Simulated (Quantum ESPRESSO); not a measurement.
# 2H-WSeTe, 1 layer: a series in biaxial strain, part 3 of 8

Wanted: a table for 2H-WSeTe, 1 layer against biaxial strain, and what can be fitted to it.

Quantum ESPRESSO 7.5; plane-wave DFT, PBE, GBRV ultrasoft pseudopotentials.

So far. Step 2 (Relaxing cell and ions of the reference):  The last row is no step: it is a fresh SCF in the final cell with a new plane-wave basis, -0 meV from the row before. Step 3 (Relaxation with pw.x, -4 %): The relaxation lowers the energy by 18 meV an atom.

### Step 4. Self-consistent run, -4 %

The self-consistent run of this member.

m0.scf.in reads:

```
&control
  prefix = 'm0.scf'
  outdir = './out'
  pseudo_dir = './pseudo'
  calculation = 'scf'
  tprnfor = .true.
  tefield = .true.
  dipfield = .true.
/
&system
  ibrav = 0
  nat = 3
  ntyp = 3
  ecutwfc = 40
  ecutrho = 200
  occupations = 'smearing'
  smearing = 'fd'
  degauss = 0.002
  edir = 3
  emaxpos = 0.97
  eopreg = 0.04
  eamp = 0.0
  nbnd = 17
/
&electrons
  conv_thr = 1e-09
  mixing_beta = 0.4
  electron_maxstep = 120
  mixing_mode = 'plain'
/
ATOMIC_SPECIES
  Te  127.6000  te_pbe_v1.uspp.F.UPF
  W   183.8400  w_pbe_v1.2.uspp.F.UPF
  Se  78.9710  se_pbe_v1.uspp.F.UPF
CELL_PARAMETERS angstrom
  3.30244993824000 0.00000000000000 0.00000000000000
  -1.65122496864000 2.86000554144000 0.00000000000000
  0.00000000000000 0.00000000000000 18.85754675600000
ATOMIC_POSITIONS crystal
  Te  0.333333333300 0.666666666700 0.403902498700
  W   0.000000000000 0.000000000000 0.507076185300
  Se  0.333333333300 0.666666666700 0.595870553100
K_POINTS automatic
  12 12 1 0 0 0
```

Started as:

```console
$ OMP_NUM_THREADS=1 mpirun -n 4 pw.x -nk 4 -in m0.scf.in > m0.scf.out
```

What it wrote:

```text
[banner, memory and clock lines left out]
Program PWSCF v.7.5 starts
[citation notice left out]

[...]
bravais-lattice index     =            0
     lattice parameter (alat)  =       6.2407  a.u.
     unit-cell volume          =    1201.9459 (a.u.)^3
     number of atoms/cell      =            3
     number of atomic types    =            3
     number of electrons       =        26.00
     number of Kohn-Sham states=           17
     kinetic-energy cutoff     =      40.0000  Ry
     charge density cutoff     =     200.0000  Ry
     scf convergence threshold =      1.0E-09
     mixing beta               =       0.4000
     number of iterations used =            8  plain     mixing
     Exchange-correlation= SLA  PW   PBE  PBE
                           (   1   4   3   4   0   0   0)

[...]
PseudoPot. # 1 for Te read from file:
     ./pseudo/te_pbe_v1.uspp.F.UPF
     Pseudo is Ultrasoft + core correction, Zval =  6.0
     Generated by new atomic code, or converted to UPF format
     Using radial grid of  891 points,  5 beta functions with:
                l(1) =   0
                l(2) =   0
                l(3) =   1
                l(4) =   1
                l(5) =   2
     Q(r) pseudized with  6 coefficients,  rinner =    1.800   1.800   1.800
                                                       1.800   1.800

     PseudoPot. # 2 for W  read from file:
     ./pseudo/w_pbe_v1.2.uspp.F.UPF
     Pseudo is Ultrasoft + core correction, Zval = 14.0
     Generated by new atomic code, or converted to UPF format
     Using radial grid of  923 points,  8 beta functions with:
                l(1) =   0
                l(2) =   0
                l(3) =   0
                l(4) =   1
                l(5) =   1
                l(6) =   2
                l(7) =   2
                l(8) =   3
     Q(r) pseudized with  6 coefficients,  rinner =    1.350   1.350   1.350
                                                       1.350   1.350   1.350
                                                       1.350

     PseudoPot. # 3 for Se read from file:
     ./pseudo/se_pbe_v1.uspp.F.UPF
     Pseudo is Ultrasoft + core correction, Zval =  6.0
     Generated by new atomic code, or converted to UPF format
     Using radial grid of  877 points,  6 beta functions with:
                l(1) =   0
                l(2) =   0
                l(3) =   1
                l(4) =   1
                l(5) =   2
                l(6) =   2
     Q(r) pseudized with  8 coefficients,  rinner =    1.300   1.300   1.300
                                                       1.300   1.300

     atomic species   valence    mass     pseudopotential
     Te                6.00   127.60000     Te( 1.00)
     W                14.00   183.84000     W ( 1.00)
     Se                6.00    78.97100     Se( 1.00)

     No symmetry found

[...]
number of k points=    74  Fermi-Dirac smearing, width (Ry)=  0.0020
[...]
Dense  grid:    57203 G-vectors     FFT dimensions: (  30,  30, 162)

     Smooth grid:    41147 G-vectors     FFT dimensions: (  25,  25, 144)

     Initial potential from superposition of free atoms

     starting charge      25.8994, renormalised to      26.0000

     negative rho (up, down):  6.485E-02 0.000E+00

     Adding external electric field

     Computed dipole along edir(3) :
        Dipole                0.0114 Ry au,          0.0289 Debye
        Dipole field          0.0001 Ry au,

        Potential amp.       -0.0081 Ry
        Total length         34.2102 bohr

     Starting wfcs are   21 randomized atomic wfcs

     per-process dynamical memory:    71.8 Mb

     Self-consistent Calculation

     iteration #  1     ecut=    40.00 Ry     beta= 0.40
     Davidson diagonalization with overlap
     ethr =  1.00E-02,  avg # of iterations =  2.0

     Threshold (ethr) on eigenvalues was too large:
     Diagonalizing with lowered threshold

     Davidson diagonalization with overlap
     ethr =  8.39E-04,  avg # of iterations =  1.0

     negative rho (up, down):  6.613E-02 0.000E+00

     Adding external electric field

     Computed dipole along edir(3) :
        Dipole               -0.5667 Ry au,         -1.4403 Debye
        Dipole field         -0.0059 Ry au,

        Potential amp.        0.4054 Ry
        Total length         34.2102 bohr

     total energy              =    -229.19405720 Ry
     estimated scf accuracy    <       0.23210986 Ry

     iteration #  2     ecut=    40.00 Ry     beta= 0.40
[...]
negative rho (up, down):  6.601E-02 0.000E+00

[...]
Dipole                0.0611 Ry au,          0.1552 Debye
[...]
total energy              =    -229.10096223 Ry
     estimated scf accuracy    <       2.04314440 Ry

     iteration #  3     ecut=    40.00 Ry     beta= 0.40
[...]
negative rho (up, down):  6.632E-02 0.000E+00

[...]
Dipole               -0.0736 Ry au,         -0.1871 Debye
[...]
total energy              =    -229.27507995 Ry
     estimated scf accuracy    <       0.08607649 Ry

     iteration #  4     ecut=    40.00 Ry     beta= 0.40
[...]
negative rho (up, down):  6.734E-02 0.000E+00

[...]
Dipole               -0.0695 Ry au,         -0.1766 Debye
[...]
total energy              =    -229.28398954 Ry
     estimated scf accuracy    <       0.01240575 Ry

     iteration #  5     ecut=    40.00 Ry     beta= 0.40
[...]
negative rho (up, down):  6.787E-02 0.000E+00

[...]
Dipole               -0.0706 Ry au,         -0.1795 Debye
[...]
total energy              =    -229.28542918 Ry
     estimated scf accuracy    <       0.00052298 Ry

     iteration #  6     ecut=    40.00 Ry     beta= 0.40
[...]
negative rho (up, down):  6.806E-02 0.000E+00

[...]
Dipole               -0.0749 Ry au,         -0.1903 Debye
[...]
total energy              =    -229.28552612 Ry
     estimated scf accuracy    <       0.00013138 Ry

[...]
iteration #  9     ecut=    40.00 Ry     beta= 0.40
[...]
negative rho (up, down):  6.801E-02 0.000E+00

[...]
Dipole               -0.0751 Ry au,         -0.1909 Debye
[...]
total energy              =    -229.28555563 Ry
     estimated scf accuracy    <       0.00000021 Ry

     iteration # 10     ecut=    40.00 Ry     beta= 0.40
[...]
negative rho (up, down):  6.800E-02 0.000E+00

[...]
Dipole               -0.0752 Ry au,         -0.1911 Debye
[...]
total energy              =    -229.28555573 Ry
     estimated scf accuracy    <       0.00000011 Ry

     iteration # 11     ecut=    40.00 Ry     beta= 0.40
[...]
negative rho (up, down):  6.800E-02 0.000E+00

[...]
Dipole               -0.0751 Ry au,         -0.1910 Debye
[...]
total energy              =    -229.28555575 Ry
     estimated scf accuracy    <          4.4E-09 Ry

     iteration # 12     ecut=    40.00 Ry     beta= 0.40
[...]
negative rho (up, down):  6.800E-02 0.000E+00

[...]
Dipole               -0.0752 Ry au,         -0.1911 Debye
[...]
End of self-consistent calculation

          k = 0.0000 0.0000 0.0000 (  5171 PWs)   bands (ev):

   -72.7983 -37.0923 -36.8909 -36.8909 -13.2634 -11.9670  -5.1352  -1.7006
    -0.8128  -0.8128   0.4628   0.6070   0.6070   4.2221   4.2221   5.1214
     5.1215

          k = 0.0000 0.0962 0.0000 (  5157 PWs)   bands (ev):

   -72.7977 -37.0896 -36.9054 -36.8942 -13.1612 -11.8799  -4.9944  -1.7985
    -1.0330  -0.7482   0.2691   0.4717   0.6218   3.8589   4.2458   4.4018
     4.8863

[...]
the Fermi energy is     1.7074 ev

!    total energy              =    -229.28555576 Ry
     estimated scf accuracy    <          8.0E-10 Ry
     smearing contrib. (-TS)   =      -0.00000000 Ry
     internal energy E=F+TS    =    -229.28555576 Ry

     The total energy is F=E-TS. E is the sum of the following terms:
     one-electron contribution =    -883.00935790 Ry
     hartree contribution      =     442.79748115 Ry
     xc contribution           =     -85.53132726 Ry
     ewald contribution        =     296.45758914 Ry
     electric field correction =       0.00005910 Ry

     convergence has been achieved in  12 iterations

     negative rho (up, down):  6.800E-02 0.000E+00

     Forces acting on atoms (cartesian axes, Ry/au):

     atom    1 type  1   force =    -0.00000012    0.00000002   -0.00008373
     atom    2 type  2   force =     0.00000019   -0.00000002   -0.00015052
     atom    3 type  3   force =    -0.00000007    0.00000000    0.00023425

     Total force =     0.000291     Total SCF correction =     0.000082
     SCF correction compared to forces is large: reduce conv_thr to get better values

[...]
```

Wall time 33 s (4 MPI ranks of Arm Neoverse V2, shared host); peak memory 0.51 GiB; 2.2 min of CPU time.

Read from the output:

| Property | Result |
| --- | --- |
| free energy | -3119.5889 eV |
| Fermi energy | 1.707 eV |
| dipole along the normal | -0.03979 e·Å |
| valence top, on the run's zero | 1.041 eV |
| conduction bottom, on the run's zero | 2.375 eV |
| gap by band count | 1.334 eV |

### Step 5. Electrostatic potential, -4 %

plot_num = 11 writes the bare and Hartree potential, from which vacuum levels or, in a crystal, the mean potential are read.

m0.pot.in reads:

```
&inputpp
  prefix = 'm0.scf'
  outdir = './out'
  filplot = 'm0.pot.dat'
  plot_num = 11
/
```

Started as:

```console
$ OMP_NUM_THREADS=1 mpirun -n 4 pp.x -in m0.pot.in > m0.pot.out
```

What it wrote:

```text
[banner, memory and clock lines left out]
Program POST-PROC v.7.5 starts

          URL

     ./out/m0.scf.save/

     IMPORTANT: XC functional enforced from input :
     Exchange-correlation= PBE
                           (   1   4   3   4   0   0   0)
     Any further DFT definition will be discarded
     Please, verify this is what you really want

     negative rho (up, down):  6.800E-02 0.000E+00

     Adding external electric field

     Computed dipole along edir(3) :
        Dipole               -0.0752 Ry au,         -0.1911 Debye
        Dipole field         -0.0008 Ry au,

        Potential amp.        0.0538 Ry
        Total length         34.2102 bohr

     Calling punch_plot, plot_num =  11

     Adding external electric field

     Computed dipole along edir(3) :
        Dipole               -0.0752 Ry au,         -0.1911 Debye
        Dipole field         -0.0008 Ry au,

        Potential amp.        0.0538 Ry
        Total length         34.2102 bohr

     Writing data to file  m0.pot.dat
     Message from routine chdens:
     namelist plot not found or invalid, exiting
```

Run time: 1 s. Hardware: 4 MPI ranks; peak memory 0.13 GiB; 3.9 s of CPU time.

This step gave:

| Item | Value |
| --- | --- |
| slope of the potential above | 1.01e-4 eV/Å |
| upper vacuum line continued to the top atoms, over the valence top | 5.184 eV |
| slope of the potential below | -1.39e-4 eV/Å |
| lower vacuum line continued to the bottom atoms, over the valence top | 4.422 eV |
| vacuum level at the upper face over the valence top of the mesh | 5.185 eV |
| vacuum level at the lower face over the valence top of the mesh | 4.422 eV |

Electrostatic potential energy of an electron, with the sawtooth; zero at the highest filled level of the SCF mesh. Potential energy, planar mean against z:

```
z (Å)  potential energy, planar mean (eV)
    0                                4.61
    1                                4.42
    2                                4.42
    3                                4.42
    4                                4.42
    5                                4.38
    6                                3.62
    7                                6.37
    8                                15.5
    9                               -7.14
   10                               -8.55
   11                               -14.0
   12                              -0.286
   13                                4.90
   14                                5.17
   15                                5.18
   16                                5.18
   17                                5.18
   18                                5.18
```

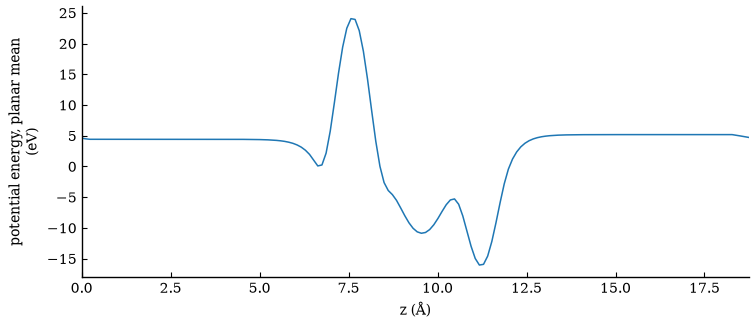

Potential energy, planar mean, plotted against z.

(Continued in part 4 of 8.)

[Logs are printed without paths, hosts, clocks, repeated set-up lines and the standing remarks that a program may print on its own settings, such as how far it seeks lower states.]

[Hosts, paths, dates, database ids (printed as entryN), source tags and the programs' standing remarks are cut or masked in the printed files.]

[Maps of the electrostatic potential energy from the unnamed code leave out the sawtooth potential of an applied field or a dipole correction, so their vacuum need not be flat; planar profiles and work functions include it.]
